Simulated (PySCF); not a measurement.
# YH₁₂O₆ (+3): NMR shieldings

Aim: compute the NMR shieldings of YH₁₂O₆ (+3) (`[OH2]->[Y+3](<-[OH2])(<-[OH2])(<-[OH2])(<-[OH2])<-[OH2]`).

Computed with PySCF 2.14.0 and routines of our own; the level stands in each step. Atoms count from 0.

## Step 1: The starting structure

19 atoms, charge 3, multiplicity 1; geometry from: GFN2-xTB.

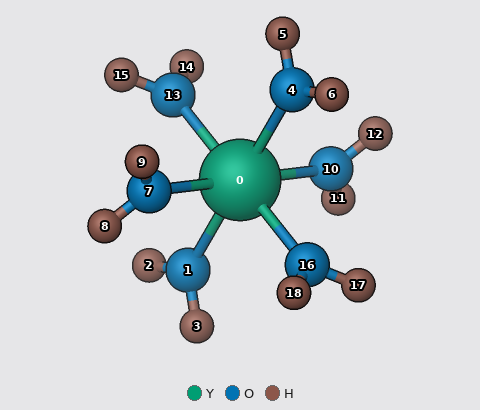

The starting geometry (yttrium teal, oxygen blue, hydrogen brown); sticks join atoms by distance alone.

## Step 2: NMR shieldings: PBE0/pcJ-1 Y:dyall-v2z, spin–orbit

Job settings and geometry (Å):

```
{"job": {"xc": "PBE0", "basis": {"default": "pcJ-1", "Y": "dyall-v2z"}, "rel": "so", "kind": "hnmr"}, "charge": 3, "multiplicity": 1}
Y      0.000500    -0.000160    -0.000040
O      0.161210     0.162940     2.127850
H      0.143490     0.973320     2.676580
H      0.277150    -0.553350     2.785060
O     -0.158710    -0.164030    -2.127450
H     -0.259270     0.553370    -2.785800
H     -0.159080    -0.975660    -2.674230
O      2.127850     0.163700    -0.162990
H      2.785580     0.273250     0.553320
H      2.676070     0.147840    -0.973280
O     -2.127350    -0.158760     0.163460
H     -2.675350    -0.153240     0.974190
H     -2.784550    -0.267960    -0.553870
O     -0.164760     2.127340    -0.159710
H     -0.976630     2.673790    -0.155340
H      0.551410     2.786220    -0.264510
O      0.163050    -2.127860     0.159190
H     -0.553140    -2.783900     0.275290
H      0.972510    -2.676850     0.142280
```

With the program's defaults for keys left out, this is: PBE0/pcJ-1 Y:dyall-v2z GIAO NMR shielding, X2C with spin-orbit coupling, screened-nuclear two-electron part, Gaussian nuclei, gas phase.

Run with:

```console
$ OMP_NUM_THREADS=1 python heavy_run.py task.json out
```

This one command runs all jobs of the session in turn.

Output:

```text
spin-free SCF
coarse grid: 68752 points
cycle   1  E = -3841.9687130652  dE =  1.779e+00  |g| = 1.454e+00  |ddm| = 3.344e+00
cycle   2  E = -3841.8036411916  dE =  1.651e-01  |g| = 1.775e+00  |ddm| = 1.619e+00
cycle   3  E = -3842.3214842132  dE = -5.178e-01  |g| = 1.816e-01  |ddm| = 9.399e-01
cycle   4  E = -3842.3269185069  dE = -5.434e-03  |g| = 4.403e-02  |ddm| = 1.217e-01
cycle   5  E = -3842.3271255969  dE = -2.071e-04  |g| = 9.661e-03  |ddm| = 2.482e-02
cycle   6  E = -3842.3271299122  dE = -4.315e-06  |g| = 6.985e-04  |ddm| = 2.950e-03
final grid: 145760 points
cycle   7  E = -3842.3274880584  dE = -1.159e-06  |g| = 2.643e-03  |ddm| = 2.459e-03
cycle   8  E = -3842.3274880314  dE =  2.696e-08  |g| = 8.695e-04  |ddm| = 8.936e-04
cycle   9  E = -3842.3274880446  dE = -1.316e-08  |g| = 8.324e-04  |ddm| = 7.798e-04
cycle  10  E = -3842.3274881509  dE = -1.064e-07  |g| = 7.723e-05  |ddm| = 3.565e-04
cycle  11  E = -3842.3274881519  dE = -9.331e-10  |g| = 7.800e-06  |ddm| = 5.015e-05
converged SCF energy = -3842.3274881519
two-component SCF
cycle   1  E = -3842.1922357857  dE = -3.842e+03  |FDS-SDF| = 3.621e+01
cycle   2  E = -3842.4880378027  dE = -2.958e-01  |FDS-SDF| = 1.389e-01
cycle   3  E = -3842.4881640286  dE = -1.262e-04  |FDS-SDF| = 4.076e-03
cycle   4  E = -3842.4881646726  dE = -6.440e-07  |FDS-SDF| = 1.719e-03
cycle   5  E = -3842.4881647441  dE = -7.154e-08  |FDS-SDF| = 2.808e-04
cycle   6  E = -3842.4881647479  dE = -3.753e-09  |FDS-SDF| = 7.844e-05
converged, E = -3842.4881647479

Field gradients (au) and densities at the nuclei (bohr^-3)
atom        Vxx        Vyy        Vzz        centre      nuclear mean
  0 Y     -0.0201    -0.0216     0.0417      66318.942      65498.396
  1 O      0.2505     1.2910    -1.5415        310.576        310.565
  2 H     -0.1596    -0.2227     0.3823          0.419          0.419
  3 H     -0.1595    -0.2224     0.3819          0.419          0.419
  4 O      0.2495     1.2912    -1.5407        310.575        310.565
  5 H     -0.1596    -0.2226     0.3823          0.419          0.419
  6 H     -0.1599    -0.2230     0.3829          0.419          0.419
  7 O      0.2503     1.2903    -1.5406        310.575        310.565
  8 H     -0.1600    -0.2230     0.3830          0.419          0.419
  9 H     -0.1601    -0.2233     0.3834          0.420          0.420
 10 O      0.2500     1.2911    -1.5412        310.575        310.565
 11 H     -0.1600    -0.2231     0.3831          0.420          0.420
 12 H     -0.1595    -0.2225     0.3820          0.419          0.419
 13 O      0.2502     1.2905    -1.5407        310.575        310.565
 14 H     -0.1599    -0.2230     0.3829          0.419          0.419
 15 H     -0.1598    -0.2227     0.3825          0.419          0.419
 16 O      0.2498     1.2905    -1.5404        310.574        310.564
 17 H     -0.1606    -0.2237     0.3843          0.420          0.420
 18 H     -0.1604    -0.2237     0.3841          0.420          0.420
without picture change
  0 Y                            0.0431                    123913.977

Core orbital energies (eV)
atom   shell        mean    spread
  0 Y  1s       -16927.601   0.000
  0 Y  2s        -2347.551   0.000
  0 Y  3s         -392.317   0.000
  0 Y  4s          -63.309   0.000
  0 Y  2p1/2     -2141.746   0.000
  0 Y  2p3/2     -2065.174   0.000
  0 Y  3p1/2      -316.275   0.000
  0 Y  3p3/2      -304.121   0.000
  0 Y  4p1/2       -43.112   0.000
  0 Y  4p3/2       -41.664   0.001
  0 Y  3d3/2      -170.434   0.001
  0 Y  3d5/2      -168.310   0.001

vertical triplet (scalar unrestricted SCF): 9.719 eV

Shielding tensors (ppm)
atom      isotropic    diamagn.    paramagn.     s11        s22        s33       span
  0 Y      2829.88     3424.69     -594.81    2825.75    2831.84    2832.05       6.30
  1 O       263.99      389.20     -125.21     205.49     263.93     322.56     117.07
  2 H        25.62       26.29       -0.67      17.87      20.35      38.65      20.78
  3 H        25.61       26.29       -0.68      17.85      20.36      38.64      20.79
  4 O       263.95      389.22     -125.26     205.32     263.92     322.62     117.30
  5 H        25.61       26.30       -0.68      17.85      20.36      38.63      20.78
  6 H        25.63       26.30       -0.68      17.87      20.35      38.66      20.78
  7 O       264.05      389.20     -125.14     205.41     264.06     322.68     117.27
  8 H        25.62       26.31       -0.68      17.85      20.37      38.65      20.80
  9 H        25.63       26.31       -0.67      17.88      20.36      38.67      20.79
 10 O       264.05      389.21     -125.17     205.56     263.96     322.62     117.06
 11 H        25.63       26.30       -0.68      17.87      20.35      38.67      20.79
 12 H        25.62       26.30       -0.68      17.85      20.37      38.63      20.78
 13 O       263.97      389.20     -125.22     205.36     263.99     322.57     117.22
 14 H        25.63       26.30       -0.67      17.87      20.36      38.65      20.79
 15 H        25.62       26.30       -0.68      17.85      20.36      38.64      20.79
 16 O       264.27      389.22     -124.95     205.73     264.18     322.89     117.16
 17 H        25.65       26.34       -0.69      17.87      20.39      38.68      20.81
 18 H        25.65       26.32       -0.68      17.89      20.35      38.70      20.81
```

Wall time 12 min (1 thread of Intel Xeon 6975P-C, shared host); peak memory 2.7 GiB.

From this job:

```csv
quantity,value
energy from spin-orbit coupling,-0.1607 Eh
```

The fields below are evaluated on a grid from the run's orbitals.

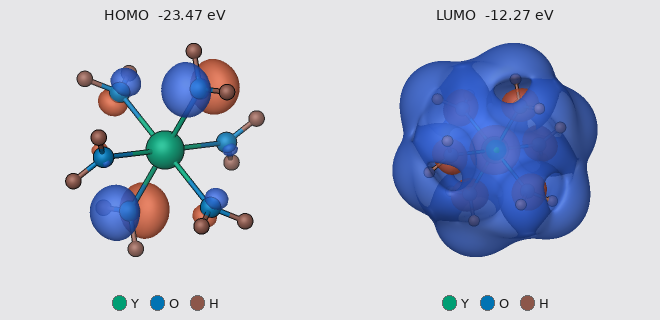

Frontier orbitals at PBE0/dyall-v2z+pcJ-1; each surface holds 70 % of the orbital's density, blue and red mark the sign.

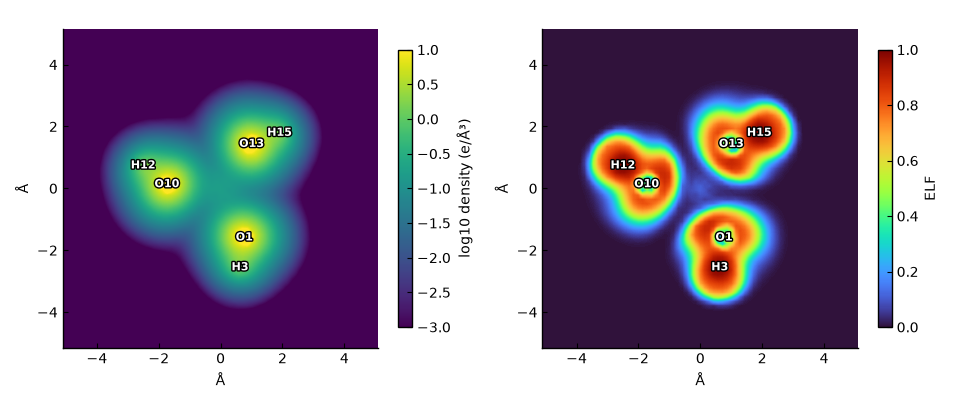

Density (left) and ELF (right) in a plane through or near 6 of the atoms.

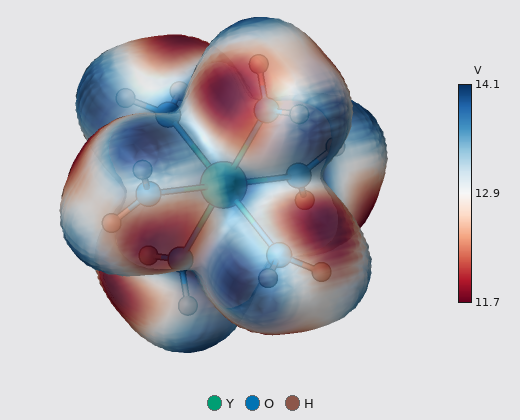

The potential that a unit positive charge feels on the 0.002 e/bohr³ surface, from 11.72 to 14.07 V.

## Step 3: NMR shieldings: PBE0/pcJ-1 Y:dyall-v2z, spin–orbit

The job, as its differences from that of step 2:

```diff
@@ -1,2 +1,2 @@
-{"job": {"xc": "PBE0", "basis": {"default": "pcJ-1", "Y": "dyall-v2z"}, "rel": "so", "kind": "hnmr"}, "charge": 3, "multiplicity": 1}
+{"job": {"xc": "PBE0", "basis": {"default": "pcJ-1", "Y": "dyall-v2z"}, "rel": "so", "snso": false, "kind": "hnmr"}, "charge": 3, "multiplicity": 1}
 Y      0.000500    -0.000160    -0.000040
```

Level: PBE0/pcJ-1 Y:dyall-v2z GIAO NMR shielding, X2C with spin-orbit coupling, one-electron part alone, Gaussian nuclei, gas phase.

Output:

```text
spin-free SCF
coarse grid: 68752 points
cycle   1  E = -3841.9687130652  dE =  1.779e+00  |g| = 1.454e+00  |ddm| = 3.344e+00
cycle   2  E = -3841.8036411916  dE =  1.651e-01  |g| = 1.775e+00  |ddm| = 1.619e+00
cycle   3  E = -3842.3214842132  dE = -5.178e-01  |g| = 1.816e-01  |ddm| = 9.399e-01
cycle   4  E = -3842.3269185069  dE = -5.434e-03  |g| = 4.403e-02  |ddm| = 1.217e-01
cycle   5  E = -3842.3271255969  dE = -2.071e-04  |g| = 9.661e-03  |ddm| = 2.482e-02
cycle   6  E = -3842.3271299122  dE = -4.315e-06  |g| = 6.985e-04  |ddm| = 2.950e-03
final grid: 145760 points
cycle   7  E = -3842.3274880584  dE = -1.159e-06  |g| = 2.643e-03  |ddm| = 2.459e-03
cycle   8  E = -3842.3274880314  dE =  2.696e-08  |g| = 8.695e-04  |ddm| = 8.936e-04
cycle   9  E = -3842.3274880446  dE = -1.316e-08  |g| = 8.324e-04  |ddm| = 7.798e-04
cycle  10  E = -3842.3274881509  dE = -1.064e-07  |g| = 7.723e-05  |ddm| = 3.565e-04
cycle  11  E = -3842.3274881519  dE = -9.331e-10  |g| = 7.800e-06  |ddm| = 5.015e-05
converged SCF energy = -3842.3274881519
two-component SCF
cycle   1  E = -3842.1768719950  dE = -3.842e+03  |FDS-SDF| = 3.812e+01
cycle   2  E = -3842.5070619875  dE = -3.302e-01  |FDS-SDF| = 1.470e-01
cycle   3  E = -3842.5072083949  dE = -1.464e-04  |FDS-SDF| = 4.522e-03
cycle   4  E = -3842.5072091957  dE = -8.009e-07  |FDS-SDF| = 1.968e-03
cycle   5  E = -3842.5072092908  dE = -9.501e-08  |FDS-SDF| = 3.101e-04
cycle   6  E = -3842.5072092958  dE = -5.042e-09  |FDS-SDF| = 8.933e-05
converged, E = -3842.5072092958

Field gradients (au) and densities at the nuclei (bohr^-3)
atom        Vxx        Vyy        Vzz        centre      nuclear mean
  0 Y     -0.0201    -0.0216     0.0417      66319.509      65498.963
  1 O      0.2505     1.2910    -1.5415        310.576        310.565
  2 H     -0.1596    -0.2227     0.3823          0.419          0.419
  3 H     -0.1595    -0.2224     0.3819          0.419          0.419
  4 O      0.2495     1.2912    -1.5407        310.575        310.565
  5 H     -0.1597    -0.2226     0.3823          0.419          0.419
  6 H     -0.1599    -0.2230     0.3829          0.419          0.419
  7 O      0.2503     1.2903    -1.5406        310.575        310.565
  8 H     -0.1600    -0.2230     0.3830          0.419          0.419
  9 H     -0.1601    -0.2233     0.3834          0.420          0.420
 10 O      0.2501     1.2911    -1.5412        310.575        310.565
 11 H     -0.1600    -0.2231     0.3831          0.420          0.420
 12 H     -0.1595    -0.2225     0.3820          0.419          0.419
 13 O      0.2502     1.2905    -1.5407        310.575        310.565
 14 H     -0.1599    -0.2230     0.3829          0.419          0.419
 15 H     -0.1598    -0.2227     0.3825          0.419          0.419
 16 O      0.2498     1.2905    -1.5404        310.574        310.564
 17 H     -0.1606    -0.2237     0.3843          0.420          0.420
 18 H     -0.1604    -0.2237     0.3841          0.420          0.420
without picture change
  0 Y                            0.0431                    123913.794

Core orbital energies (eV)
atom   shell        mean    spread
  0 Y  1s       -16927.561   0.000
  0 Y  2s        -2347.541   0.000
  0 Y  3s         -392.315   0.000
  0 Y  4s          -63.308   0.000
  0 Y  2p1/2     -2144.607   0.000
  0 Y  2p3/2     -2063.830   0.000
  0 Y  3p1/2      -316.728   0.000
  0 Y  3p3/2      -303.909   0.000
  0 Y  4p1/2       -43.166   0.000
  0 Y  4p3/2       -41.638   0.001
  0 Y  3d3/2      -170.876   0.001
  0 Y  3d5/2      -168.019   0.001

Shielding tensors (ppm)
atom      isotropic    diamagn.    paramagn.     s11        s22        s33       span
  0 Y      2828.79     3424.97     -596.18    2824.65    2830.76    2830.96       6.31
  1 O       263.59      389.21     -125.62     204.79     263.50     322.49     117.70
  2 H        25.63       26.29       -0.65      17.88      20.38      38.64      20.76
  3 H        25.63       26.29       -0.66      17.87      20.39      38.63      20.76
  4 O       263.55      389.23     -125.67     204.62     263.49     322.55     117.93
  5 H        25.63       26.29       -0.67      17.87      20.39      38.62      20.76
  6 H        25.64       26.30       -0.66      17.89      20.38      38.65      20.76
  7 O       263.65      389.21     -125.56     204.71     263.63     322.61     117.91
  8 H        25.64       26.30       -0.67      17.87      20.40      38.64      20.77
  9 H        25.65       26.30       -0.66      17.89      20.39      38.66      20.76
 10 O       263.65      389.22     -125.58     204.86     263.53     322.55     117.69
 11 H        25.64       26.30       -0.66      17.89      20.38      38.66      20.77
 12 H        25.63       26.29       -0.66      17.87      20.40      38.62      20.75
 13 O       263.57      389.21     -125.64     204.66     263.56     322.51     117.85
 14 H        25.64       26.29       -0.66      17.89      20.39      38.64      20.76
 15 H        25.63       26.29       -0.66      17.87      20.39      38.63      20.77
 16 O       263.86      389.23     -125.36     205.03     263.75     322.82     117.79
 17 H        25.66       26.33       -0.67      17.89      20.42      38.67      20.78
 18 H        25.66       26.32       -0.66      17.90      20.38      38.69      20.78
```

Run time: 8.4 min. Hardware: 1 thread of Intel Xeon 6975P-C, shared host; peak memory 2.6 GiB.

Key values:

```csv
quantity,value
energy from spin-orbit coupling,-0.1797 Eh
```

## Step 4: NMR shieldings: PBE0/pcJ-1 Y:dyall-v2z, spin-free

The job, as its differences from that of step 3:

```diff
@@ -1,2 +1,2 @@
-{"job": {"xc": "PBE0", "basis": {"default": "pcJ-1", "Y": "dyall-v2z"}, "rel": "so", "snso": false, "kind": "hnmr"}, "charge": 3, "multiplicity": 1}
+{"job": {"xc": "PBE0", "basis": {"default": "pcJ-1", "Y": "dyall-v2z"}, "rel": "sf", "kind": "hnmr"}, "charge": 3, "multiplicity": 1}
 Y      0.000500    -0.000160    -0.000040
```

Method: PBE0/pcJ-1 Y:dyall-v2z GIAO NMR shielding, spin-free X2C, Gaussian nuclei, gas phase.

Output:

```text
spin-free SCF
coarse grid: 68752 points
cycle   1  E = -3841.9687130652  dE =  1.779e+00  |g| = 1.454e+00  |ddm| = 3.344e+00
cycle   2  E = -3841.8036411916  dE =  1.651e-01  |g| = 1.775e+00  |ddm| = 1.619e+00
cycle   3  E = -3842.3214842132  dE = -5.178e-01  |g| = 1.816e-01  |ddm| = 9.399e-01
cycle   4  E = -3842.3269185069  dE = -5.434e-03  |g| = 4.403e-02  |ddm| = 1.217e-01
cycle   5  E = -3842.3271255969  dE = -2.071e-04  |g| = 9.661e-03  |ddm| = 2.482e-02
cycle   6  E = -3842.3271299122  dE = -4.315e-06  |g| = 6.985e-04  |ddm| = 2.950e-03
final grid: 145760 points
cycle   7  E = -3842.3274880584  dE = -1.159e-06  |g| = 2.643e-03  |ddm| = 2.459e-03
cycle   8  E = -3842.3274880314  dE =  2.696e-08  |g| = 8.695e-04  |ddm| = 8.936e-04
cycle   9  E = -3842.3274880446  dE = -1.316e-08  |g| = 8.324e-04  |ddm| = 7.798e-04
cycle  10  E = -3842.3274881509  dE = -1.064e-07  |g| = 7.723e-05  |ddm| = 3.565e-04
cycle  11  E = -3842.3274881519  dE = -9.331e-10  |g| = 7.800e-06  |ddm| = 5.015e-05
converged SCF energy = -3842.3274881519
check of the scalar solution
cycle   1  E = -3842.3274881519  dE = -3.842e+03  |FDS-SDF| = 7.800e-06
cycle   2  E = -3842.3274881519  dE =  1.728e-11  |FDS-SDF| = 4.518e-06
converged, E = -3842.3274881519

Field gradients (au) and densities at the nuclei (bohr^-3)
atom        Vxx        Vyy        Vzz        centre      nuclear mean
  0 Y     -0.0201    -0.0216     0.0416      66308.530      65487.974
  1 O      0.2504     1.2910    -1.5415        310.576        310.565
  2 H     -0.1596    -0.2227     0.3823          0.419          0.419
  3 H     -0.1595    -0.2224     0.3819          0.419          0.419
  4 O      0.2494     1.2913    -1.5407        310.575        310.565
  5 H     -0.1596    -0.2226     0.3822          0.419          0.419
  6 H     -0.1599    -0.2230     0.3829          0.419          0.419
  7 O      0.2503     1.2903    -1.5406        310.575        310.565
  8 H     -0.1600    -0.2230     0.3830          0.419          0.419
  9 H     -0.1601    -0.2233     0.3834          0.420          0.420
 10 O      0.2500     1.2912    -1.5411        310.575        310.565
 11 H     -0.1600    -0.2231     0.3831          0.420          0.420
 12 H     -0.1595    -0.2225     0.3820          0.419          0.419
 13 O      0.2501     1.2905    -1.5407        310.575        310.565
 14 H     -0.1599    -0.2230     0.3828          0.419          0.419
 15 H     -0.1598    -0.2227     0.3825          0.419          0.419
 16 O      0.2498     1.2906    -1.5403        310.574        310.564
 17 H     -0.1606    -0.2237     0.3843          0.420          0.420
 18 H     -0.1604    -0.2236     0.3841          0.420          0.420
without picture change
  0 Y                            0.0431                    123915.516

Core orbital energies (eV)
atom   shell        mean    spread
  0 Y  1s       -16927.924   0.000
  0 Y  2s        -2347.618   0.000
  0 Y  3s         -392.333   0.000
  0 Y  4s          -63.312   0.000
  0 Y  2p        -2090.161   0.000
  0 Y  3p         -308.089   0.001
  0 Y  4p          -42.136   0.002
  0 Y  3d         -169.166   0.002

Shielding tensors (ppm)
atom      isotropic    diamagn.    paramagn.     s11        s22        s33       span
  0 Y      2458.61     3629.43    -1170.82    2454.61    2460.51    2460.72       6.11
  1 O       264.18      391.34     -127.16     207.62     265.14     319.78     112.16
  2 H        25.61       26.29       -0.68      17.85      20.29      38.69      20.84
  3 H        25.61       26.30       -0.69      17.84      20.30      38.68      20.84
  4 O       264.15      391.35     -127.21     207.46     265.14     319.84     112.38
  5 H        25.61       26.30       -0.70      17.84      20.31      38.68      20.84
  6 H        25.62       26.31       -0.69      17.86      20.29      38.70      20.84
  7 O       264.25      391.34     -127.09     207.55     265.28     319.90     112.35
  8 H        25.62       26.31       -0.69      17.84      20.31      38.70      20.86
  9 H        25.63       26.31       -0.69      17.86      20.30      38.71      20.85
 10 O       264.24      391.35     -127.12     207.69     265.18     319.84     112.15
 11 H        25.62       26.31       -0.69      17.86      20.29      38.71      20.85
 12 H        25.61       26.30       -0.69      17.84      20.31      38.68      20.84
 13 O       264.16      391.34     -127.17     207.50     265.20     319.80     112.30
 14 H        25.62       26.30       -0.68      17.85      20.30      38.70      20.84
 15 H        25.61       26.30       -0.69      17.84      20.31      38.69      20.85
 16 O       264.46      391.35     -126.90     207.86     265.41     320.11     112.25
 17 H        25.64       26.34       -0.70      17.86      20.33      38.72      20.86
 18 H        25.64       26.33       -0.69      17.87      20.30      38.74      20.87
```

Wall time 3.2 min (1 thread of Intel Xeon 6975P-C, shared host); peak memory 2.1 GiB.

## Step 5: Shieldings side by side

```csv
run,Y0,O16,O4,O7,O1,O13,O10,time
"step 2, PBE0/pcJ-1 Y:dyall-v2z, spin–orbit",2829.9,264.3,264.0,264.1,264.0,264.0,264.0,12 min
"step 3, PBE0/pcJ-1 Y:dyall-v2z, spin–orbit (one-electron part alone)",2828.8,263.9,263.6,263.7,263.6,263.6,263.6,8.4 min
"step 4, PBE0/pcJ-1 Y:dyall-v2z, spin-free",2458.6,264.5,264.1,264.2,264.2,264.2,264.2,3.2 min
```

## Step 6: Summary of results

| quantity | value |
| --- | --- |
| energy from spin-orbit coupling (step 2, PBE0/pcJ-1 Y:dyall-v2z, spin–orbit) | -0.1607 Eh |
| shieldings (step 2, PBE0/pcJ-1 Y:dyall-v2z, spin–orbit) | Y0 2829.9, O1 264.0, O4 264.0, O7 264.1, O10 264.0, O13 264.0, O16 264.3 ppm |
| energy from spin-orbit coupling (step 3, PBE0/pcJ-1 Y:dyall-v2z, spin–orbit (one-electron part alone)) | -0.1797 Eh |
| shieldings (step 3, PBE0/pcJ-1 Y:dyall-v2z, spin–orbit (one-electron part alone)) | Y0 2828.8, O1 263.6, O4 263.6, O7 263.7, O10 263.6, O13 263.6, O16 263.9 ppm |
| shieldings (step 4, PBE0/pcJ-1 Y:dyall-v2z, spin-free) | Y0 2458.6, O1 264.2, O4 264.1, O7 264.2, O10 264.2, O13 264.2, O16 264.5 ppm |

What this shows: Y0 moves most between the runs, by 371 ppm; the labels say what changes from run to run. The geometry comes from tight binding, which is rough for metal atoms, and these values hang on it.
